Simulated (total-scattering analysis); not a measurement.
# Liquid Cu₄₃Ta₅₇ under pressure

Shown are four simulated samples of liquid Cu₄₃Ta₅₇ at 3000 K that differ in pressure. The method: classical molecular dynamics, EAM Cu-Ta potential (Zhou, Johnson and Wadley, Phys. Rev. B 69, 144113 (2004)). Each curve is an average over some 8 ps. Each sample was melted from a random start and cooled at 50 K/ps.

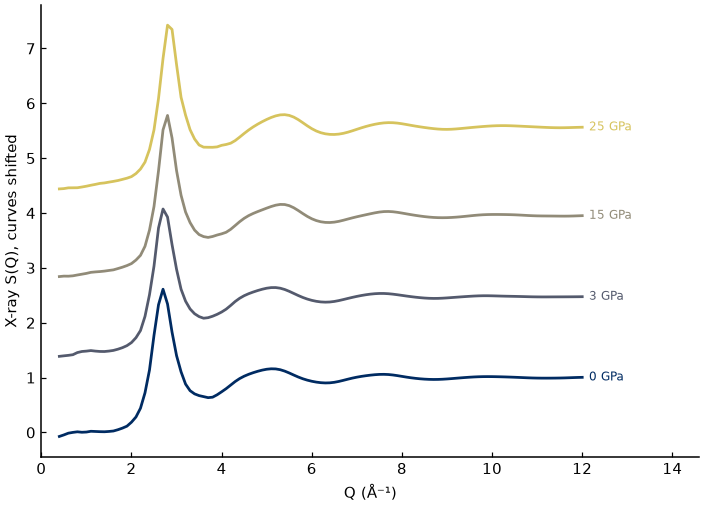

```
pressure (GPa)  density (g/cm³)  highest peak of S(Q) (Å⁻¹)  S there
             0            12.68                        2.70     2.61
             3            13.13                        2.72     2.61
            15            14.43                        2.79     2.83
            25            15.29                        2.84     2.90
```

From 0 GPa to 25 GPa the density rises by 21 %. The highest peak of S(Q) moves out from 2.70 to 2.84 Å⁻¹, since distances shrink. If all of them shrank alike, it would move by a third of the gain in density, to 2.87 Å⁻¹. S(Q) may fall below zero in this (Faber–Ziman) form, because a smooth part from the difference between the atoms, ⟨f²⟩ − ⟨f⟩², is taken off first.

Measured cost of this study's runs, whether or not they are used above (LAMMPS, Ta17Cu13, 600 atoms), all on 1 thread of Arm Neoverse V1, shared host:

| run | wall time |
| --- | --- |
| dynamics of 25988 steps in all | 29 s |
| dynamics of 25989 steps in all | 30 s |
| dynamics of 25979 steps in all | 33 s |
| dynamics of 25980 steps in all | 34 s |
